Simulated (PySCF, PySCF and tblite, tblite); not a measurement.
# C₆H₁₃NO: conformers and averaged spectra, part 3 of 3

PySCF and tblite. Atoms count from 0. The steps go on from the part before.

### Step 10. Single-point energy, conformer 3: B3LYP/def2-SVP

What the job is given:

```
{"job": {"xc": "B3LYP", "basis": "def2-SVP", "kind": "sp"}, "charge": 0, "multiplicity": 1}
C      3.045855     0.279830     0.156799
C      1.660950    -0.354666     0.201458
C      0.653779     0.553936     0.913398
C     -0.703448    -0.117827     1.025115
O     -1.042356    -0.666339     2.058369
N     -1.513893    -0.105775    -0.062291
C     -2.789676    -0.782841     0.011866
C     -1.239316     0.481516    -1.347966
H      3.407885     0.474312     1.163618
H      3.751945    -0.381420    -0.339990
H      3.019361     1.223501    -0.384988
H      1.324086    -0.565625    -0.815674
H      1.711208    -1.304530     0.737066
H      0.996741     0.724197     1.935486
H      0.586205     1.521815     0.415032
H     -2.888723    -1.211519     1.006619
H     -2.841694    -1.577872    -0.735847
H     -3.604623    -0.076541    -0.163115
H     -2.078363     1.119008    -1.641685
H     -0.338228     1.084139    -1.334210
H     -1.126615    -0.300358    -2.106558
```

Log:

```text
coarse grid: 16728 points
cycle   1  E = -365.9314992445  dE =  9.056e-01  |g| = 9.190e-01  |ddm| = 4.550e+00
cycle   2  E = -365.2324202384  dE =  6.991e-01  |g| = 2.043e+00  |ddm| = 4.454e+00
cycle   3  E = -366.0980667961  dE = -8.656e-01  |g| = 2.563e-01  |ddm| = 3.679e+00
cycle   4  E = -366.1124485102  dE = -1.438e-02  |g| = 9.993e-02  |ddm| = 3.578e-01
cycle   5  E = -366.1145997499  dE = -2.151e-03  |g| = 2.838e-02  |ddm| = 9.757e-02
cycle   6  E = -366.1147665478  dE = -1.668e-04  |g| = 7.529e-03  |ddm| = 2.805e-02
cycle   7  E = -366.1147780333  dE = -1.149e-05  |g| = 1.897e-03  |ddm| = 7.582e-03
cycle   8  E = -366.1147788269  dE = -7.937e-07  |g| = 5.645e-04  |ddm| = 2.767e-03
final grid: 159288 points
cycle   9  E = -366.1866186457  dE = -5.661e-05  |g| = 7.267e-03  |ddm| = 3.933e-02
cycle  10  E = -366.1866029719  dE =  1.567e-05  |g| = 1.110e-02  |ddm| = 1.749e-02
cycle  11  E = -366.1866304871  dE = -2.752e-05  |g| = 2.901e-03  |ddm| = 1.267e-02
cycle  12  E = -366.1866321798  dE = -1.693e-06  |g| = 1.969e-04  |ddm| = 3.102e-03
cycle  13  E = -366.1866321868  dE = -6.961e-09  |g| = 1.086e-04  |ddm| = 3.419e-04
cycle  14  E = -366.1866321895  dE = -2.700e-09  |g| = 2.200e-05  |ddm| = 1.214e-04
cycle  15  E = -366.1866321895  dE = -9.459e-11  |g| = 8.774e-06  |ddm| = 2.974e-05
converged SCF energy = -366.1866321895
```

Wall time 42 s (1 thread of Intel Xeon at 2.50GHz, shared host); peak memory 0.74 GiB.

Key values: HOMO -6.48 eV, LUMO 0.82 eV; dipole 3.63 D.

### Step 11. Shieldings, conformer 4: WP04/pcSseg-1

What the job is given:

```
{"job": {"xc": "WP04", "basis": "pcSseg-1", "kind": "nmr", "pop": false}, "charge": 0, "multiplicity": 1}
C     -2.575245    -0.245560     0.249256
C     -1.628725     0.905551    -0.068137
C     -0.699488     0.562130    -1.238662
C      0.239158    -0.582619    -0.897625
O      0.030402    -1.708692    -1.312346
N      1.307970    -0.313816    -0.106462
C      1.684000     0.961253     0.447117
C      2.179596    -1.401068     0.280257
H     -2.013886    -1.149765     0.470647
H     -3.198566    -0.002410     1.107079
H     -3.221522    -0.450982    -0.600785
H     -2.210515     1.792894    -0.330515
H     -1.041004     1.144747     0.820271
H     -1.305733     0.221246    -2.079835
H     -0.141233     1.442466    -1.560533
H      1.526086     0.970043     1.530999
H      1.119915     1.775756     0.006054
H      2.747433     1.135340     0.259678
H      2.202212    -1.499627     1.368214
H      1.795169    -2.318095    -0.160932
H      3.195058    -1.221849    -0.081007
```

Log:

```text
coarse grid: 16728 points
cycle   1  E = -374.9043699048  dE =  8.555e-01  |g| = 1.220e+00  |ddm| = 3.961e+00
cycle   2  E = -373.7566386602  dE =  1.148e+00  |g| = 2.561e+00  |ddm| = 4.078e+00
cycle   3  E = -375.1373326174  dE = -1.381e+00  |g| = 5.238e-01  |ddm| = 3.660e+00
cycle   4  E = -375.1945704513  dE = -5.724e-02  |g| = 1.821e-01  |ddm| = 5.218e-01
cycle   5  E = -375.2006163280  dE = -6.046e-03  |g| = 7.376e-02  |ddm| = 1.487e-01
cycle   6  E = -375.2016897294  dE = -1.073e-03  |g| = 1.732e-02  |ddm| = 5.463e-02
cycle   7  E = -375.2017537208  dE = -6.399e-05  |g| = 3.923e-03  |ddm| = 1.530e-02
cycle   8  E = -375.2017568828  dE = -3.162e-06  |g| = 1.120e-03  |ddm| = 3.706e-03
final grid: 159288 points
cycle   9  E = -375.2873468289  dE = -8.586e-05  |g| = 1.281e-02  |ddm| = 4.063e-02
cycle  10  E = -375.2872604830  dE =  8.635e-05  |g| = 2.405e-02  |ddm| = 2.563e-02
cycle  11  E = -375.2873790530  dE = -1.186e-04  |g| = 5.555e-03  |ddm| = 1.961e-02
cycle  12  E = -375.2873850894  dE = -6.036e-06  |g| = 3.343e-04  |ddm| = 3.894e-03
cycle  13  E = -375.2873851118  dE = -2.235e-08  |g| = 1.592e-04  |ddm| = 4.711e-04
cycle  14  E = -375.2873851175  dE = -5.718e-09  |g| = 4.192e-05  |ddm| = 1.599e-04
cycle  15  E = -375.2873851179  dE = -3.552e-10  |g| = 1.372e-05  |ddm| = 3.589e-05
converged SCF energy = -375.2873851179

GIAO shielding tensors (ppm)
atom      isotropic    diamagn.    paramagn.     s11        s22        s33       span
  0 C      158.181     248.244     -90.063    146.859    155.636    172.048     25.189
  1 C      149.087     250.646    -101.559    143.883    146.817    156.561     12.678
  2 C      134.587     254.477    -119.890    119.641    135.816    148.304     28.663
  3 C        0.372     252.824    -252.451    -85.466      8.293     78.289    163.755
  4 O      -98.756     405.421    -504.177   -400.087   -196.403    300.222    700.309
  5 N      129.990     335.454    -205.463     23.374    156.510    210.087    186.713
  6 C      135.061     248.769    -113.708    116.533    119.781    168.869     52.337
  7 C      138.741     245.790    -107.049    112.313    132.090    171.820     59.506
  8 H       30.774      33.549      -2.774     26.172     31.495     34.656      8.485
  9 H       31.015      28.941       2.074     26.773     28.378     37.895     11.122
 10 H       31.051      29.494       1.556     27.489     28.645     37.018      9.529
 11 H       30.497      30.311       0.185     25.932     29.090     36.467     10.535
 12 H       30.620      36.024      -5.403     26.049     30.972     34.840      8.790
 13 H       29.863      32.355      -2.492     26.906     28.526     34.158      7.252
 14 H       29.401      33.874      -4.472     26.028     29.534     32.642      6.615
 15 H       29.129      32.667      -3.538     25.897     26.863     34.626      8.729
 16 H       28.735      33.837      -5.102     24.441     30.007     31.758      7.318
 17 H       29.286      29.870      -0.583     25.218     27.314     35.327     10.109
 18 H       29.882      30.755      -0.873     25.607     28.051     35.989     10.382
 19 H       27.105      30.918      -3.813     21.941     28.034     31.340      9.398
 20 H       29.880      28.386       1.494     25.512     27.815     36.314     10.802
```

Run time: 1.7 min. Hardware: 1 thread of Intel Xeon at 2.50GHz, shared host; peak memory 0.92 GiB.

Key values: HOMO -8.03 eV, LUMO -1.36 eV; dipole 3.94 D.

### Step 12. Single-point energy, conformer 4: B3LYP/def2-SVP

Changed since step 11:

```diff
@@ -1,2 +1,2 @@
-{"job": {"xc": "WP04", "basis": "pcSseg-1", "kind": "nmr", "pop": false}, "charge": 0, "multiplicity": 1}
+{"job": {"xc": "B3LYP", "basis": "def2-SVP", "kind": "sp"}, "charge": 0, "multiplicity": 1}
 C     -2.575245    -0.245560     0.249256
```

Log:

```text
coarse grid: 16728 points
cycle   1  E = -365.9316649094  dE =  9.072e-01  |g| = 9.167e-01  |ddm| = 4.555e+00
cycle   2  E = -365.2405867847  dE =  6.911e-01  |g| = 2.032e+00  |ddm| = 4.452e+00
cycle   3  E = -366.0974337738  dE = -8.568e-01  |g| = 2.565e-01  |ddm| = 3.669e+00
cycle   4  E = -366.1117582983  dE = -1.432e-02  |g| = 1.006e-01  |ddm| = 3.513e-01
cycle   5  E = -366.1139636218  dE = -2.205e-03  |g| = 2.643e-02  |ddm| = 9.756e-02
cycle   6  E = -366.1141038136  dE = -1.402e-04  |g| = 8.123e-03  |ddm| = 2.689e-02
cycle   7  E = -366.1141174528  dE = -1.364e-05  |g| = 1.730e-03  |ddm| = 8.331e-03
cycle   8  E = -366.1141180624  dE = -6.096e-07  |g| = 5.787e-04  |ddm| = 2.441e-03
final grid: 159288 points
cycle   9  E = -366.1860073487  dE = -5.603e-05  |g| = 7.335e-03  |ddm| = 3.671e-02
cycle  10  E = -366.1859897884  dE =  1.756e-05  |g| = 1.153e-02  |ddm| = 1.748e-02
cycle  11  E = -366.1860193265  dE = -2.954e-05  |g| = 2.911e-03  |ddm| = 1.285e-02
cycle  12  E = -366.1860210243  dE = -1.698e-06  |g| = 1.907e-04  |ddm| = 3.063e-03
cycle  13  E = -366.1860210308  dE = -6.539e-09  |g| = 9.988e-05  |ddm| = 3.009e-04
cycle  14  E = -366.1860210329  dE = -2.080e-09  |g| = 2.851e-05  |ddm| = 1.081e-04
cycle  15  E = -366.1860210331  dE = -1.589e-10  |g| = 8.388e-06  |ddm| = 3.350e-05
converged SCF energy = -366.1860210331
```

It took 40 s on 1 thread of Intel Xeon at 2.50GHz, shared host; peak memory 0.74 GiB.

This run: HOMO -6.51 eV, LUMO 0.72 eV; dipole 3.61 D.

### Step 13. Shieldings, conformer 5: WP04/pcSseg-1

What the job is given:

```
{"job": {"xc": "WP04", "basis": "pcSseg-1", "kind": "nmr", "pop": false}, "charge": 0, "multiplicity": 1}
C     -2.266775     0.456818     0.245676
C     -1.945272    -0.519728    -0.878788
C     -0.485672    -0.419046    -1.335847
C      0.431185    -0.941427    -0.242414
O      0.406637    -2.117943     0.072067
N      1.259864    -0.061749     0.374138
C      1.367345     1.343635     0.054267
C      2.174976    -0.556745     1.379174
H     -1.629022     0.269198     1.106843
H     -2.121817     1.485447    -0.081328
H     -3.302403     0.344760     0.558095
H     -2.126364    -1.540045    -0.536998
H     -2.600942    -0.324248    -1.730192
H     -0.345472    -1.078775    -2.195144
H     -0.251867     0.598264    -1.639405
H      0.394333     1.834515     0.087229
H      1.815042     1.499996    -0.931910
H      2.007768     1.817546     0.795657
H      1.998317    -0.059754     2.335680
H      2.001549    -1.625259     1.490864
H      3.209671    -0.388518     1.071866
```

Log:

```text
coarse grid: 16728 points
cycle   1  E = -374.9043432579  dE =  8.508e-01  |g| = 1.220e+00  |ddm| = 3.966e+00
cycle   2  E = -373.7289654738  dE =  1.175e+00  |g| = 2.578e+00  |ddm| = 4.043e+00
cycle   3  E = -375.1355023486  dE = -1.407e+00  |g| = 5.320e-01  |ddm| = 3.632e+00
cycle   4  E = -375.1946554086  dE = -5.915e-02  |g| = 1.816e-01  |ddm| = 5.303e-01
cycle   5  E = -375.2005785100  dE = -5.923e-03  |g| = 7.651e-02  |ddm| = 1.533e-01
cycle   6  E = -375.2017394999  dE = -1.161e-03  |g| = 1.750e-02  |ddm| = 5.771e-02
cycle   7  E = -375.2018045157  dE = -6.502e-05  |g| = 3.907e-03  |ddm| = 1.471e-02
cycle   8  E = -375.2018077073  dE = -3.192e-06  |g| = 1.134e-03  |ddm| = 3.765e-03
final grid: 159288 points
cycle   9  E = -375.2870637417  dE = -9.545e-05  |g| = 1.282e-02  |ddm| = 4.661e-02
cycle  10  E = -375.2869835065  dE =  8.024e-05  |g| = 2.346e-02  |ddm| = 2.539e-02
cycle  11  E = -375.2870957832  dE = -1.123e-04  |g| = 5.705e-03  |ddm| = 1.938e-02
cycle  12  E = -375.2871021568  dE = -6.374e-06  |g| = 3.473e-04  |ddm| = 4.003e-03
cycle  13  E = -375.2871021810  dE = -2.416e-08  |g| = 1.668e-04  |ddm| = 5.407e-04
cycle  14  E = -375.2871021872  dE = -6.287e-09  |g| = 4.548e-05  |ddm| = 1.800e-04
cycle  15  E = -375.2871021877  dE = -4.701e-10  |g| = 1.244e-05  |ddm| = 4.655e-05
converged SCF energy = -375.2871021877

GIAO shielding tensors (ppm)
atom      isotropic    diamagn.    paramagn.     s11        s22        s33       span
  0 C      158.219     250.141     -91.922    146.500    155.612    172.544     26.044
  1 C      146.909     249.240    -102.331    139.769    143.217    157.740     17.971
  2 C      137.948     254.417    -116.469    121.865    141.932    150.047     28.182
  3 C       -2.154     253.251    -255.405    -87.893      3.348     78.084    165.976
  4 O      -77.074     405.764    -482.838   -356.218   -203.672    328.668    684.886
  5 N      130.812     335.231    -204.419     20.874    150.661    220.901    200.026
  6 C      135.713     248.896    -113.183    115.079    124.292    167.769     52.691
  7 C      137.899     245.094    -107.195    116.614    126.741    170.342     53.729
  8 H       31.013      34.972      -3.959     26.880     31.446     34.713      7.833
  9 H       31.239      32.436      -1.197     27.820     29.773     36.123      8.303
 10 H       30.903      28.332       2.571     26.607     28.168     37.936     11.329
 11 H       29.916      31.500      -1.584     25.893     28.910     34.944      9.051
 12 H       30.476      29.243       1.234     25.983     28.893     36.553     10.570
 13 H       29.818      31.123      -1.305     26.368     27.886     35.200      8.831
 14 H       29.826      36.268      -6.442     26.313     30.651     32.513      6.200
 15 H       28.746      34.549      -5.802     23.976     29.446     32.818      8.842
 16 H       28.869      31.331      -2.462     25.488     26.559     34.559      9.070
 17 H       29.454      31.063      -1.609     24.946     28.716     34.700      9.754
 18 H       29.742      30.564      -0.822     25.295     28.104     35.826     10.531
 19 H       27.164      30.706      -3.542     21.972     28.106     31.414      9.442
 20 H       29.738      28.372       1.366     25.276     27.777     36.159     10.882
```

Run time: 97 s. Hardware: 1 thread of Intel Xeon at 2.50GHz, shared host; peak memory 0.91 GiB.

This run: HOMO -8.02 eV, LUMO -1.41 eV; dipole 3.89 D.

### Step 14. Single-point energy, conformer 5: B3LYP/def2-SVP

Changed since step 13:

```diff
@@ -1,2 +1,2 @@
-{"job": {"xc": "WP04", "basis": "pcSseg-1", "kind": "nmr", "pop": false}, "charge": 0, "multiplicity": 1}
+{"job": {"xc": "B3LYP", "basis": "def2-SVP", "kind": "sp"}, "charge": 0, "multiplicity": 1}
 C     -2.266775     0.456818     0.245676
```

Log:

```text
coarse grid: 16728 points
cycle   1  E = -365.9314554392  dE =  9.015e-01  |g| = 9.166e-01  |ddm| = 4.574e+00
cycle   2  E = -365.2212372350  dE =  7.102e-01  |g| = 2.050e+00  |ddm| = 4.240e+00
cycle   3  E = -366.0966216741  dE = -8.754e-01  |g| = 2.610e-01  |ddm| = 3.507e+00
cycle   4  E = -366.1114383122  dE = -1.482e-02  |g| = 1.016e-01  |ddm| = 3.604e-01
cycle   5  E = -366.1136856597  dE = -2.247e-03  |g| = 2.696e-02  |ddm| = 1.021e-01
cycle   6  E = -366.1138308533  dE = -1.452e-04  |g| = 8.438e-03  |ddm| = 2.834e-02
cycle   7  E = -366.1138455992  dE = -1.475e-05  |g| = 1.731e-03  |ddm| = 8.239e-03
cycle   8  E = -366.1138462187  dE = -6.195e-07  |g| = 5.934e-04  |ddm| = 2.483e-03
final grid: 159288 points
cycle   9  E = -366.1855331248  dE = -6.196e-05  |g| = 7.298e-03  |ddm| = 4.412e-02
cycle  10  E = -366.1855177988  dE =  1.533e-05  |g| = 1.105e-02  |ddm| = 1.730e-02
cycle  11  E = -366.1855450151  dE = -2.722e-05  |g| = 2.937e-03  |ddm| = 1.238e-02
cycle  12  E = -366.1855467469  dE = -1.732e-06  |g| = 1.929e-04  |ddm| = 3.009e-03
cycle  13  E = -366.1855467542  dE = -7.263e-09  |g| = 9.177e-05  |ddm| = 3.543e-04
cycle  14  E = -366.1855467561  dE = -1.906e-09  |g| = 2.526e-05  |ddm| = 1.113e-04
cycle  15  E = -366.1855467562  dE = -1.364e-10  |g| = 6.754e-06  |ddm| = 3.065e-05
converged SCF energy = -366.1855467562
```

Wall time 42 s (1 thread of Intel Xeon at 2.50GHz, shared host); peak memory 0.73 GiB.

Key values: HOMO -6.46 eV, LUMO 0.67 eV; dipole 3.55 D.

### Step 15. Boltzmann average: properties at WP04/pcSseg-1

What the job is given:

```
{"job": {"study": "conf", "smiles": "CCCC(=O)N(C)C", "search": {"seed": 4159, "n_embed": 150, "ff_keep": 22, "window": 3.0, "nmax": 10, "temps": [250, 273.15, 298.15, 323.15, 373.15], "t_ref": 298.15, "order": 0.001}, "level": {"nmr": {"xc": "WP04", "basis": "pcSseg-1"}, "sp": {"xc": "B3LYP", "basis": "def2-SVP"}}, "kind": "conf"}, "charge": 0, "multiplicity": 1}
C      2.756328    -0.593826    -0.288420
C      2.165127     0.645953     0.370454
C      0.702968     0.436382     0.762943
C     -0.207725     0.414145    -0.454843
O      0.171643     0.726919    -1.567117
N     -1.492437     0.040290    -0.220572
C     -2.001116    -0.354652     1.070316
C     -2.408304    -0.071520    -1.333728
H      3.797881    -0.424255    -0.550338
H      2.705515    -1.449873     0.382843
H      2.207282    -0.826902    -1.196562
H      2.741294     0.898762     1.263713
H      2.223288     1.483457    -0.325928
H      0.599290    -0.499697     1.315061
H      0.376675     1.253463     1.412647
H     -1.683177     0.339124     1.848679
H     -1.672985    -1.363146     1.343661
H     -3.089212    -0.348480     1.032777
H     -2.751504    -1.102735    -1.447126
H     -3.272348     0.579985    -1.185548
H     -1.877401     0.233550    -2.233384
```

Log:

```text
conformer  sym    E(xTB)   E(DFT)   G(298.15 K)  weight  dipole/D
    1     C1      0.000    0.539    0.620   0.2071    3.548
    2     C1      0.267    0.000    0.000   0.5893    3.588
    3     C1      0.556    1.148    1.240   0.0727    3.628
    4     C1      0.648    0.965    1.175   0.0811    3.606
    5     C1      1.123    1.239    1.464   0.0498    3.554

mean shielding (ppm) by class
class atoms           250 K   273.15 K   298.15 K   323.15 K   373.15 K
  0 C  0            157.519    157.522    157.526    157.529    157.535
  1 C  1            150.434    150.352     150.27    150.196    150.069
  2 C  2            136.042    135.987    135.935    135.891    135.819
  3 C  3             -0.361     -0.362     -0.363     -0.364     -0.366
  4 O  4            -78.731    -79.096    -79.452    -79.769    -80.302
  5 N  5            131.729    131.703    131.675    131.648    131.597
  6 C  6,7          137.197     137.19    137.182    137.175    137.162
  7 H  8,9,10        31.001       31.0       31.0     30.999     30.999
  8 H  11,12         30.284     30.289     30.294     30.299     30.307
  9 H  13,14         29.982     29.975     29.968     29.961     29.949
 10 H  15,16,17      29.009     29.009     29.008     29.008     29.008
```

The search (ETKDG and KDG, MMFF94s, GFN2-xTB) embedded 150 structures, kept 5 distinct ones after the force field and 5 after xTB; 5 were carried on (window 3.0 kcal/mol at the search's own energies). Energies: B3LYP/def2-SVP with D3(BJ).

Conformer by conformer (298 K):

```csv
no.,group,mirror pair,ΔE xTB,ΔE DFT,ΔG,weight (%),μ (D),C0–C1–C2–C3 (°),C1–C2–C3–O4 (°),O4–C3–N5–C6 (°),"A, B, C (GHz)"
1,C1,no,0.00,0.54,0.62,20.7,3.55,179,-4,178,"4.20, 1.08, 0.88"
2,C1,yes,0.27,0.00,0.00,58.9,3.59,-72,-10,179,"3.76, 1.22, 1.04"
3,C1,yes,0.56,1.15,1.24,7.3,3.63,-177,99,-1,"3.49, 1.21, 0.98"
4,C1,yes,0.65,0.96,1.18,8.1,3.61,-65,102,180,"3.02, 1.42, 1.19"
5,C1,yes,1.12,1.24,1.46,5.0,3.55,69,66,179,"2.95, 1.45, 1.20"
```

Energies in kcal/mol. ΔG holds xTB vibrations and rotation, symmetry numbers and mirror pairs.

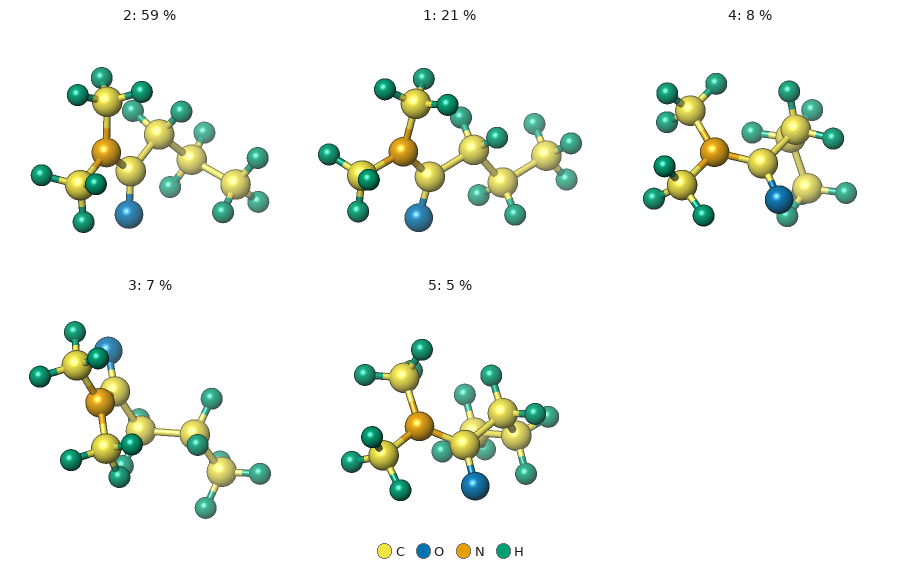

The conformers with their weights.

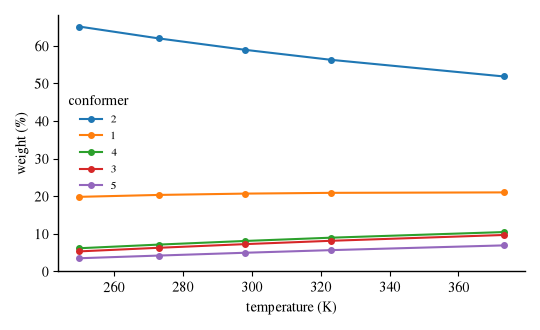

Weights against temperature.

Other ways of weighting, at the same temperature:

```csv
scheme,2,1,4,3,5,mean μ (D)
DFT free energy,59,21,8,7,5,3.58
"DFT energy, symmetry counted",60,12,12,9,7,3.59
DFT energy alone,54,22,11,8,7,3.58
"xTB energy, symmetry counted",32,25,17,19,7,3.59
xTB free energy,29,40,11,15,5,3.58
lowest conformer only,100,0,0,0,0,3.59
equal weights,20,20,20,20,20,3.58
conformers found from three starts alone,0,100,0,0,0,3.55
```

Shifts against references run at the same level (17O H2O 319.3, 15N NH3 249.2, 13C TMS 175.1, 1H TMS 32.00 ppm of shielding), by class of atoms, at 298 K:

```csv
atoms,environment,no. 2,no. 1,no. 4,average
C3,amide carbonyl carbon,175.4,175.8,174.7,175.5
C2,sp3 CH2 α to a carbonyl,38.4,40.3,40.5,39.2
"C6, C7",methyl carbon bonded to N,37.9,37.8,38.2,37.9
C1,sp3 CH2,24.0,25.2,26.0,24.8
C0,methyl carbon,17.6,17.5,16.9,17.6
"H15, H16, H17 and 3 more",hydrogen on a methyl carbon bonded to N,2.99,2.98,2.99,2.99
"H13, H14",hydrogen on an sp3 CH2 α to a carbonyl,1.99,1.92,2.36,2.03
"H11, H12",hydrogen on an sp3 CH2,1.75,1.73,1.44,1.70
"H8, H9, H10",hydrogen on a methyl carbon,1.00,0.98,1.05,1.00
O4,amide-type carbonyl oxygen,394.9,400.5,418.1,398.7
N5,amide-type nitrogen,117.6,116.2,119.2,117.5
```

Effective distances for nuclear Overhauser effects, ⟨r⁻⁶⟩^(−1/6) over all pairs of two classes (Å): H8···H11 2.60; H11···H13 2.60; H13···H15 2.96; H8···H13 3.04; H11···H15 4.27; H8···H15 5.00.

### Step 16. What came out

This closing draws on all 3 parts.

| quantity | value |
| --- | --- |
| conformers | 5; the first in weight is no. 2 (C1), 59 % at 298 K |
| root-mean-square dipole | 3.58 D |
| averaged 13C shifts (WP04/pcSseg-1) | 175.5, 39.2, 37.9, 24.8, 17.6 ppm |
| averaged 1H shifts (WP04/pcSseg-1) | 2.99, 2.03, 1.70, 1.00 ppm |

In words: Conformer 2 leads with 59 % at 298 K, and its share goes from 65 % at 250 K to 52 % at 373 K. xTB puts no. 1 lowest, DFT no. 2. Among conformers over 5 %, H13, H14 differ by 0.45 ppm, while the average moves by 0.03 ppm from 250 to 373 K. Where an open-chain amide-type bond turns slowly on the NMR time scale, such averages don't hold.
